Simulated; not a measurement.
# 120-atom supercell of corundum Ga2O3

Wanted: energy, pressure and frontier levels of the defect-free cell (PBEsol, HSE06 and r²SCAN).

Program: an electronic-structure code, PAW, plane waves. These are calculated values, not measurements.

**1. The system as built**

120 atoms (48 Ga, 72 O); a = 10.000 Å, b = 10.000 Å, c = 13.448 Å, α = 90.00°, β = 90.00°, γ = 120.00°.

The runs, in order: (2) PBEsol single point at the single k point (¼, ¼, ¼), on 1 × data-centre GPU with 8 threads; (3) HSE06 single point at the single k point (¼, ¼, ¼), on 1 × data-centre GPU with 8 threads; (4) r²SCAN single point at the single k point (¼, ¼, ¼), on 1 × data-centre GPU with 8 threads.

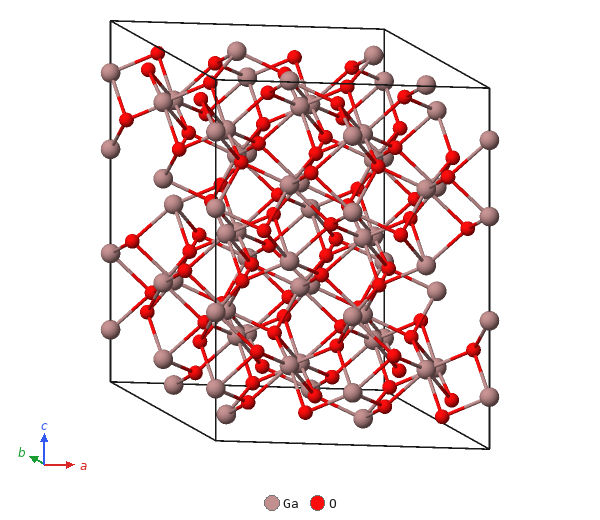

The starting cell, seen slightly off an axis (gallium pink, oxygen red). Atoms on faces are repeated.

**2. PBEsol on the given atoms**

in.yaml

```yaml
crystal:
  lattice:
    - [10.000462, 0.000000, 0.000000]
    - [-5.000231, 8.660654, 0.000000]
    - [0.000000, 0.000000, 13.448050]
  atoms:
    - { symbol: Ga, position: [0.333333, 0.166667, 0.189046] }
    - { symbol: Ga, position: [0.333333, 0.666667, 0.189046] }
    - { symbol: Ga, position: [0.833333, 0.166667, 0.189046] }
    - { symbol: Ga, position: [0.833333, 0.666667, 0.189046] }
    - { symbol: Ga, position: [0.166667, 0.333333, 0.022380] }
    - { symbol: Ga, position: [0.166667, 0.833333, 0.022380] }
    - { symbol: Ga, position: [0.666667, 0.333333, 0.022380] }
    - { symbol: Ga, position: [0.666667, 0.833333, 0.022380] }
    - { symbol: Ga, position: [0.166667, 0.333333, 0.310954] }
    - { symbol: Ga, position: [0.166667, 0.833333, 0.310954] }
    - { symbol: Ga, position: [0.666667, 0.333333, 0.310954] }
    - { symbol: Ga, position: [0.666667, 0.833333, 0.310954] }
    - { symbol: Ga, position: [0.166667, 0.333333, 0.522379] }
    - { symbol: Ga, position: [0.166667, 0.833333, 0.522379] }
    - { symbol: Ga, position: [0.666667, 0.333333, 0.522379] }
    - { symbol: Ga, position: [0.666667, 0.833333, 0.522379] }
    - { symbol: Ga, position: [0.000000, 0.000000, 0.355713] }
    - { symbol: Ga, position: [0.000000, 0.500000, 0.355713] }
    - { symbol: Ga, position: [0.500000, 0.000000, 0.355713] }
    - { symbol: Ga, position: [0.500000, 0.500000, 0.355713] }
    - { symbol: Ga, position: [0.000000, 0.000000, 0.144287] }
    - { symbol: Ga, position: [0.000000, 0.500000, 0.144287] }
    - { symbol: Ga, position: [0.500000, 0.000000, 0.144287] }
    - { symbol: Ga, position: [0.500000, 0.500000, 0.144287] }
    - { symbol: Ga, position: [0.000000, 0.000000, 0.644287] }
    - { symbol: Ga, position: [0.000000, 0.500000, 0.644287] }
    - { symbol: Ga, position: [0.500000, 0.000000, 0.644287] }
    - { symbol: Ga, position: [0.500000, 0.500000, 0.644287] }
    - { symbol: Ga, position: [0.000000, 0.000000, 0.855713] }
    - { symbol: Ga, position: [0.000000, 0.500000, 0.855713] }
    - { symbol: Ga, position: [0.500000, 0.000000, 0.855713] }
    - { symbol: Ga, position: [0.500000, 0.500000, 0.855713] }
    - { symbol: Ga, position: [0.333333, 0.166667, 0.689046] }
    - { symbol: Ga, position: [0.333333, 0.666667, 0.689046] }
    - { symbol: Ga, position: [0.833333, 0.166667, 0.689046] }
    - { symbol: Ga, position: [0.833333, 0.666667, 0.689046] }
    - { symbol: Ga, position: [0.333333, 0.166667, 0.477621] }
    - { symbol: Ga, position: [0.333333, 0.666667, 0.477621] }
    - { symbol: Ga, position: [0.833333, 0.166667, 0.477621] }
    - { symbol: Ga, position: [0.833333, 0.666667, 0.477621] }
    - { symbol: Ga, position: [0.333333, 0.166667, 0.977621] }
    - { symbol: Ga, position: [0.333333, 0.666667, 0.977621] }
    - { symbol: Ga, position: [0.833333, 0.166667, 0.977621] }
    - { symbol: Ga, position: [0.833333, 0.666667, 0.977621] }
    - { symbol: Ga, position: [0.166667, 0.333333, 0.810954] }
    - { symbol: Ga, position: [0.166667, 0.833333, 0.810954] }
    - { symbol: Ga, position: [0.666667, 0.333333, 0.810954] }
    - { symbol: Ga, position: [0.666667, 0.833333, 0.810954] }
    - { symbol: O, position: [0.151396, 0.000000, 0.250000] }
    - { symbol: O, position: [0.151396, 0.500000, 0.250000] }
    - { symbol: O, position: [0.651396, 0.000000, 0.250000] }
    - { symbol: O, position: [0.651396, 0.500000, 0.250000] }
    - { symbol: O, position: [0.333333, 0.015271, 0.083333] }
    - { symbol: O, position: [0.333333, 0.515271, 0.083333] }
    - { symbol: O, position: [0.833333, 0.015271, 0.083333] }
    - { symbol: O, position: [0.833333, 0.515271, 0.083333] }
    - { symbol: O, position: [0.000000, 0.151396, 0.250000] }
    - { symbol: O, position: [0.000000, 0.651396, 0.250000] }
    - { symbol: O, position: [0.500000, 0.151396, 0.250000] }
    - { symbol: O, position: [0.500000, 0.651396, 0.250000] }
    - { symbol: O, position: [0.348604, 0.348604, 0.250000] }
    - { symbol: O, position: [0.348604, 0.848604, 0.250000] }
    - { symbol: O, position: [0.848604, 0.348604, 0.250000] }
    - { symbol: O, position: [0.848604, 0.848604, 0.250000] }
    - { symbol: O, position: [0.181937, 0.166667, 0.083333] }
    - { symbol: O, position: [0.181937, 0.666667, 0.083333] }
    - { symbol: O, position: [0.681937, 0.166667, 0.083333] }
    - { symbol: O, position: [0.681937, 0.666667, 0.083333] }
    - { symbol: O, position: [0.181937, 0.015271, 0.583333] }
    - { symbol: O, position: [0.181937, 0.515271, 0.583333] }
    - { symbol: O, position: [0.681937, 0.015271, 0.583333] }
    - { symbol: O, position: [0.681937, 0.515271, 0.583333] }
    - { symbol: O, position: [0.166667, 0.181937, 0.416667] }
    - { symbol: O, position: [0.166667, 0.681937, 0.416667] }
    - { symbol: O, position: [0.666667, 0.181937, 0.416667] }
    - { symbol: O, position: [0.666667, 0.681937, 0.416667] }
    - { symbol: O, position: [0.015271, 0.333333, 0.416667] }
    - { symbol: O, position: [0.015271, 0.833333, 0.416667] }
    - { symbol: O, position: [0.515271, 0.333333, 0.416667] }
    - { symbol: O, position: [0.515271, 0.833333, 0.416667] }
    - { symbol: O, position: [0.015271, 0.181937, 0.916667] }
    - { symbol: O, position: [0.015271, 0.681937, 0.916667] }
    - { symbol: O, position: [0.515271, 0.181937, 0.916667] }
    - { symbol: O, position: [0.515271, 0.681937, 0.916667] }
    - { symbol: O, position: [0.000000, 0.348604, 0.750000] }
    - { symbol: O, position: [0.000000, 0.848604, 0.750000] }
    - { symbol: O, position: [0.500000, 0.348604, 0.750000] }
    - { symbol: O, position: [0.500000, 0.848604, 0.750000] }
    - { symbol: O, position: [0.484729, 0.318063, 0.083333] }
    - { symbol: O, position: [0.484729, 0.818063, 0.083333] }
    - { symbol: O, position: [0.984729, 0.318063, 0.083333] }
    - { symbol: O, position: [0.984729, 0.818063, 0.083333] }
    - { symbol: O, position: [0.484729, 0.166667, 0.583333] }
    - { symbol: O, position: [0.484729, 0.666667, 0.583333] }
    - { symbol: O, position: [0.984729, 0.166667, 0.583333] }
    - { symbol: O, position: [0.984729, 0.666667, 0.583333] }
    - { symbol: O, position: [0.333333, 0.318063, 0.583333] }
    - { symbol: O, position: [0.333333, 0.818063, 0.583333] }
    - { symbol: O, position: [0.833333, 0.318063, 0.583333] }
    - { symbol: O, position: [0.833333, 0.818063, 0.583333] }
    - { symbol: O, position: [0.318063, 0.484729, 0.416667] }
    - { symbol: O, position: [0.318063, 0.984729, 0.416667] }
    - { symbol: O, position: [0.818063, 0.484729, 0.416667] }
    - { symbol: O, position: [0.818063, 0.984729, 0.416667] }
    - { symbol: O, position: [0.318063, 0.333333, 0.916667] }
    - { symbol: O, position: [0.318063, 0.833333, 0.916667] }
    - { symbol: O, position: [0.818063, 0.333333, 0.916667] }
    - { symbol: O, position: [0.818063, 0.833333, 0.916667] }
    - { symbol: O, position: [0.348604, 0.000000, 0.750000] }
    - { symbol: O, position: [0.348604, 0.500000, 0.750000] }
    - { symbol: O, position: [0.848604, 0.000000, 0.750000] }
    - { symbol: O, position: [0.848604, 0.500000, 0.750000] }
    - { symbol: O, position: [0.151396, 0.151396, 0.750000] }
    - { symbol: O, position: [0.151396, 0.651396, 0.750000] }
    - { symbol: O, position: [0.651396, 0.151396, 0.750000] }
    - { symbol: O, position: [0.651396, 0.651396, 0.750000] }
    - { symbol: O, position: [0.166667, 0.484729, 0.916667] }
    - { symbol: O, position: [0.166667, 0.984729, 0.916667] }
    - { symbol: O, position: [0.666667, 0.484729, 0.916667] }
    - { symbol: O, position: [0.666667, 0.984729, 0.916667] }
  symmetry: { detect: false }
kpoints:
  mp_grid: { grid: [1, 1, 1], shift: [0.25, 0.25, 0.25] }
hamiltonian:
  xc: pbesol
scf:
  occupations: { method: fermi_dirac, width: 0.01 }
output:
  forces: true
  eigenvalues: true
  stress: true
  populations: true
  eigenstates: { kpoints: [[0.25, 0.25, 0.25]], e_range: [-6.0, 6.0], localisation: true }
```

Log:

```text
Pseudopotentials: kind: paw
Functional definition: PBEsol
  exchange = pbesol_x
  correlation = pbesol_c
Crystal: 120 atoms, lattice volume = 1164.743 Å³
Basis set: ecut = 420 eV, 22761 PW (Γ), exchange–correlation on 144×144×180 points (8 copies of the dense FFT grid, shifted against one another)
Bands: 648, of which v1, the nominal top of the filled ones, is band 528 counted from 1 (527 counted from 0)
Symmetry: 1 space group operations
k-points: 1
Non-local potential: Ga, projectors of the file, l = 0: 2, l = 1: 2, l = 2: 3, l = 3: 1
Non-local potential: O, projectors of the file, l = 0: 2, l = 1: 2, l = 2: 1
PAW form: soft (Blöchl's): semilocal exchange-correlation on the pseudo side does not see the compensation charge
PAW frozen core: Ga, regenerated for the run's functional, and the local potential with it (the file was generated under x = pbe(κ = 0.804, μ = 0.2195149727645171), c = pbe(β = 0.06672455060314922))
PAW frozen core: O, regenerated for the run's functional, and the local potential with it (the file was generated under x = pbe(κ = 0.804, μ = 0.2195149727645171), c = pbe(β = 0.06672455060314922))
PAW one-centre angular grid: Ga, 590 points (default); XC on 64 Gauss nodes
PAW one-centre angular grid: O, 110 points (default); XC on 64 Gauss nodes
Initial density: superposition of atomic densities (neutral atoms: chi_scale 0, normalization atom), corrected by the library's trained network
Initial wavefunctions: pseudopotential atomic-orbital guess
Functional: x = pbesol(κ = 0.804, μ = 0.12345679012345678), c = pbesol(β = 0.046)
SCF iter   1: F=—  HF=-220102.131788 eV  |F-HF|=—  |Δ(HF+E_count)|=         —  Δρ=1.75e-2  dr2=2.70e0  ethr=1.77e-3  ⟨swp⟩=7.0  Hψ=2635  notcnv=0
preconditioner: auto → Resta (q_TF=auto, 2.684 Å⁻¹)  ε∞=4.9  [insulator: Δε(μ)=3.946 eV  Ē_g=17.987 eV  σ=0.010 eV  W_gap=1.00  n_scr=412 (ndim 8)  ℏωp=35.4 eV  f_vac=0.015  D(μ)=0.00/eV (n_scr^D=0)  ε∞_Penn≈4.9]
SCF iter   2: F=—  HF=-220101.338575 eV  |F-HF|=—  |Δ(HF+E_count)|=   7.93e-1  Δρ=2.37e-3  dr2=3.41e-2  ethr=2.55e-4  ⟨swp⟩=2.0  Hψ=932  notcnv=0  defer=116
SCF iter   3: F=—  HF=-220101.340227 eV  |F-HF|=—  |Δ(HF+E_count)|=   1.65e-3  Δρ=1.18e-3  dr2=8.74e-3  ethr=3.23e-6  ⟨swp⟩=2.0  Hψ=992  notcnv=0  defer=116
[... 3 lines left out ...]
SCF iter   7: F=—  HF=-220101.343718 eV  |F-HF|=—  |Δ(HF+E_count)|=   1.31e-3  Δρ=5.02e-6  dr2=2.46e-7  ethr=4.26e-10  ⟨swp⟩=2.0  Hψ=1056  notcnv=0  defer=116
SCF iter   8: F=—  HF=-220101.343718 eV  |F-HF|=—  |Δ(HF+E_count)|=   1.70e-7  Δρ=4.94e-6  dr2=2.25e-7  ethr=9.47e-12  ⟨swp⟩=11.0  Hψ=3346  notcnv=0
SCF iter   9: F=-220101.343718 eV  HF=-220101.343718 eV  |F-HF|=3.32e-9  |Δ(HF+E_count)|=   4.80e-8  Δρ=1.18e-6  dr2=1.41e-8  ethr=9.47e-12  ⟨swp⟩=2.0  Hψ=1804  notcnv=0
SCF 1 converged in 9 iterations: F = -220101.343718 eV  dr2 = 1.41e-8
NSCF: frozen V_eff on 1 k-points
SCF converged after 9 iterations
Free energy (F): -220101.343718 eV
Harris-Foulkes:  -220101.343718 eV  (|F-HF|=3.32e-9)
Internal energy: -220101.343718 eV  (E = F + TS)
E sigma→0 (E₀):  -220101.343718 eV
Fermi energy:    10.988264 eV
--- Per-component energies (eV) ---
  E_band       = -66.332615
  E_kinetic    = 18226.716938
  E_local      = -102347.875475  (includes V_loc(G=0)·N_el)
  E_nonlocal   = 24346.939595
  E_hartree    = 46151.733530
  E_xc         = -8467.356241
  E_vxc        = -9457.361685  (∫ρ·V_xc dr)
  E_paw        = -105035.513792  (= ΣΔE_a)
  E_vpaw       = -23138.413027  (= ΣTr[D̂ρ^β])
  E_aug_tail   = 0.173934  (compensation charges beyond the density's cutoff)
  E_ewald      = -93020.125873
  E_core_change = 43.963665  (= ΣΔE_core)
  E_smearing   = -0.000000  (= −TS)
  E_closure    = -0.000000  (closes the sum)
  Σ components = -220101.343718   (vs F -220101.343718, Δ=0.00e0)
--- Forces (eV/Å), atoms counted from 1 ---
  atom   1  Ga     0.00177566    -0.00165360    -0.00255236
  atom   2  Ga     0.00177531    -0.00165339    -0.00255268
  atom   3  Ga     0.00177578    -0.00165416    -0.00255241
  atom   4  Ga     0.00177658    -0.00165409    -0.00255280
[... 43 lines left out ...]
  atom  48  Ga    -0.00177459     0.00165489     0.00262795
  atom  49  O     -0.01087658    -0.00028790     0.00032921
  atom  50  O     -0.01087772    -0.00028784     0.00032914
  atom  51  O     -0.01087699    -0.00028787     0.00032970
  atom  52  O     -0.01087766    -0.00028806     0.00032945
  atom  53  O     -0.00614348     0.00922584    -0.00126572
  atom  54  O     -0.00614350     0.00922607    -0.00126609
  atom  55  O     -0.00614456     0.00922722    -0.00126590
  atom  56  O     -0.00614416     0.00922740    -0.00126591
  atom  57  O      0.00620632    -0.00921993     0.00136779
  atom  58  O      0.00620627    -0.00921984     0.00136745
  atom  59  O      0.00620608    -0.00922071     0.00136709
  atom  60  O      0.00620652    -0.00922139     0.00136717
  atom  61  O      0.00402520     0.00921331     0.00067351
  atom  62  O      0.00402538     0.00921415     0.00067319
  atom  63  O      0.00402595     0.00921418     0.00067317
  atom  64  O      0.00402597     0.00921444     0.00067335
  atom  65  O      0.01093073     0.00018980    -0.00019992
  atom  66  O      0.01093032     0.00018975    -0.00019990
  atom  67  O      0.01093034     0.00018954    -0.00019996
  atom  68  O      0.01092900     0.00018942    -0.00019995
  atom  69  O      0.00407084     0.00916187     0.00070124
  atom  70  O      0.00406996     0.00916266     0.00070138
  atom  71  O      0.00407010     0.00916241     0.00070141
  atom  72  O      0.00407087     0.00916287     0.00070127
  atom  73  O     -0.00629188     0.00921501    -0.00148990
  atom  74  O     -0.00629213     0.00921543    -0.00148964
  atom  75  O     -0.00629226     0.00921599    -0.00148944
  atom  76  O     -0.00629176     0.00921458    -0.00148971
  atom  77  O      0.01083695     0.00032377    -0.00042370
  atom  78  O      0.01083723     0.00032349    -0.00042343
  atom  79  O      0.01083613     0.00032401    -0.00042402
  atom  80  O      0.01083746     0.00032383    -0.00042368
  atom  81  O      0.00396079     0.00923579     0.00068938
  atom  82  O      0.00396044     0.00923455     0.00068999
  atom  83  O      0.00396128     0.00923584     0.00068949
  atom  84  O      0.00396065     0.00923515     0.00069002
  atom  85  O     -0.00620945     0.00921855    -0.00139273
  atom  86  O     -0.00621010     0.00921995    -0.00139271
  atom  87  O     -0.00620996     0.00921908    -0.00139275
  atom  88  O     -0.00620991     0.00922044    -0.00139260
  atom  89  O     -0.00399106    -0.00922625    -0.00061071
  atom  90  O     -0.00399063    -0.00922675    -0.00061131
  atom  91  O     -0.00399021    -0.00922595    -0.00061108
  atom  92  O     -0.00399017    -0.00922686    -0.00061135
  atom  93  O     -0.01083868    -0.00031710     0.00039691
  atom  94  O     -0.01083917    -0.00031675     0.00039650
  atom  95  O     -0.01083993    -0.00031683     0.00039660
  atom  96  O     -0.01083709    -0.00031653     0.00039599
  atom  97  O      0.00628698    -0.00921910     0.00146262
  atom  98  O      0.00628605    -0.00921805     0.00146267
  atom  99  O      0.00628633    -0.00921760     0.00146281
  atom 100  O      0.00628720    -0.00921938     0.00146292
  atom 101  O     -0.00406518    -0.00916734    -0.00072830
  atom 102  O     -0.00406569    -0.00916693    -0.00072825
  atom 103  O     -0.00406537    -0.00916654    -0.00072809
  atom 104  O     -0.00406541    -0.00916688    -0.00072848
  atom 105  O     -0.01092324    -0.00021923     0.00027833
  atom 106  O     -0.01092392    -0.00021951     0.00027856
  atom 107  O     -0.01092242    -0.00021955     0.00027869
  atom 108  O     -0.01092447    -0.00021955     0.00027816
  atom 109  O      0.01087684     0.00029175    -0.00035492
  atom 110  O      0.01087845     0.00029090    -0.00035427
  atom 111  O      0.01087619     0.00029114    -0.00035426
  atom 112  O      0.01087917     0.00029116    -0.00035441
  atom 113  O     -0.00402321    -0.00921742    -0.00069859
  atom 114  O     -0.00402320    -0.00921718    -0.00069870
  atom 115  O     -0.00402254    -0.00921696    -0.00069895
  atom 116  O     -0.00402322    -0.00921648    -0.00069842
  atom 117  O      0.00616747    -0.00920712     0.00134480
  atom 118  O      0.00616799    -0.00920724     0.00134507
  atom 119  O      0.00616722    -0.00920680     0.00134461
  atom 120  O      0.00616708    -0.00920609     0.00134453
  max |Σ_I F_I| component: 2.06e-6 eV/Å
--- Stress (GPa, compression-positive) ---
        0.059533      -0.081899      -0.000826
       -0.081899      -0.037669      -0.009925
       -0.000826      -0.009925       0.152517
  P = ⅓ Tr σ = 0.0581 GPa (0.581 kbar)
--- Band table (eV) ---
[... 1 line left out ...]
--- Löwdin populations: 120 sites ---
  site symbol       q [e]
     0     Ga     12.0104
     1     Ga     12.0104
[... 118 atoms left out ...]
  spilling = 0.003024 (of n_electrons = 1056.000000)
```

It took 5.6 s on 1 × data-centre GPU with 8 threads, shared host; peak host memory 2.8 GiB.

At the single k point (¼, ¼, ¼) the filled levels end at 8.964 eV and the empty ones begin at 13.010 eV, a spacing of 4.05 eV.

The states next to the gap (eigenstates.tsv), from the top filled level:

| level (eV) | spin | filling | atoms sharing it | main element | its share | largest atom |
| --- | --- | --- | --- | --- | --- | --- |
| -0.19 | both | 2.00 | 80.3 | O | 0.93 | – |
| -0.18 | both | 2.00 | 81.7 | O | 0.93 | – |
| -0.15 | both | 2.00 | 81.5 | O | 0.93 | – |
| -0.15 | both | 2.00 | 82.1 | O | 0.93 | – |
| -0.08 | both | 2.00 | 79.8 | O | 0.94 | – |
| -0.01 | both | 2.00 | 79.5 | O | 0.94 | – |
| 0.00 | both | 2.00 | 80.7 | O | 0.94 | – |
| 4.05 | both | 0.00 | 119.9 | O | 0.60 | – |

**3. Single point with HSE06**

in.yaml: that of step 2 with these lines changed.

```diff
@@ -130,3 +130,3 @@
 hamiltonian:
-  xc: pbesol
+  xc: hse06
 scf:
@@ -136,3 +136,2 @@
   eigenvalues: true
-  stress: true
   populations: true
```

The log of this run was not kept. Its report gave:

| item | value |
| --- | --- |
| plane waves | 22761 |
| k points | 1 |
| bands | 648 |
| electrons | 1056 |
| SCF iterations | 13 |
| outer exchange loops | 2 |
| free energy (eV) | -222494.0743 |
| E at zero smearing (eV) | -222494.0743 |
| Fermi energy (eV) | 10.811 |
| largest force (eV/Å) | 0.058 on atom 50 |

It took 72 s on 1 × data-centre GPU with 8 threads, shared host; peak host memory 5.4 GiB.

Spacing of the frontier levels at the single k point (¼, ¼, ¼): 5.87 eV (7.873 to 13.746 eV).

The states next to the gap (eigenstates.tsv), from the top filled level:

| level (eV) | spin | filling | atoms sharing it | main element | its share | largest atom |
| --- | --- | --- | --- | --- | --- | --- |
| -0.19 | both | 2.00 | 80.7 | O | 0.93 | – |
| -0.18 | both | 2.00 | 81.2 | O | 0.93 | – |
| -0.15 | both | 2.00 | 81.7 | O | 0.93 | – |
| -0.15 | both | 2.00 | 81.1 | O | 0.94 | – |
| -0.08 | both | 2.00 | 79.2 | O | 0.94 | – |
| -0.01 | both | 2.00 | 78.9 | O | 0.94 | – |
| 0.00 | both | 2.00 | 80.0 | O | 0.94 | – |
| 5.87 | both | 0.00 | 119.8 | O | 0.58 | – |

**4. r²SCAN on the same atoms**

in.yaml: that of step 3 with these lines changed.

```diff
@@ -130,3 +130,3 @@
 hamiltonian:
-  xc: hse06
+  xc: r2scan
 scf:
```

Only the run's report was kept, not its log:

| item | value |
| --- | --- |
| plane waves | 29545 |
| k points | 1 |
| bands | 648 |
| electrons | 1056 |
| SCF iterations | 9 |
| free energy (eV) | -222932.1594 |
| E at zero smearing (eV) | -222932.1594 |
| Fermi energy (eV) | 11.064 |
| largest force (eV/Å) | 0.057 on atom 69 |

Wall time 8.5 s (1 × data-centre GPU with 8 threads, shared host); peak host memory 4.4 GiB.

Spacing of the frontier levels at the single k point (¼, ¼, ¼): 4.78 eV (8.672 to 13.453 eV).

Frontier states and how far they spread:

| level (eV) | spin | filling | atoms sharing it | main element | its share | largest atom |
| --- | --- | --- | --- | --- | --- | --- |
| -0.18 | both | 2.00 | 80.2 | O | 0.93 | – |
| -0.18 | both | 2.00 | 81.5 | O | 0.93 | – |
| -0.15 | both | 2.00 | 81.6 | O | 0.93 | – |
| -0.15 | both | 2.00 | 82.1 | O | 0.93 | – |
| -0.08 | both | 2.00 | 79.8 | O | 0.94 | – |
| -0.01 | both | 2.00 | 79.6 | O | 0.94 | – |
| 0.00 | both | 2.00 | 80.7 | O | 0.94 | – |
| 4.78 | both | 0.00 | 119.8 | O | 0.58 | – |

**5. Summary of results**

| level | time | top filled to lowest empty (eV) | energy (eV/atom) | pressure (GPa) |
| --- | --- | --- | --- | --- |
| PBEsol | 5.6 s (GPU) | 4.05 | -1834.1779 | 0.06 |
| HSE06 | 72 s (GPU) | 5.87 | -1854.1173 | - |
| r²SCAN | 8.5 s (GPU) | 4.78 | -1857.7680 | - |

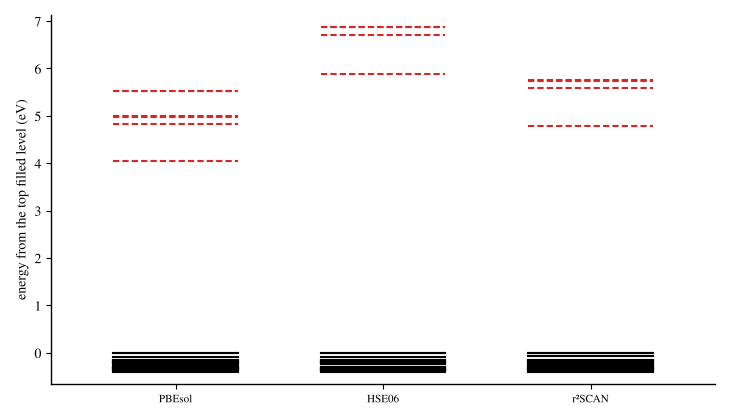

Levels near the gap by PBEsol, HSE06, r²SCAN: filled black, empty red and dashed.

At the same k points, PBEsol gives a spacing 1.83 eV smaller and r²SCAN gives a spacing 1.09 eV smaller than the 5.87 eV of HSE06. Exact exchange costs time: HSE06 ran about 13 times as long as PBEsol on the same kind of device. With one k point the spacing samples only the states that fold onto it, so it can exceed the gap over the zone.
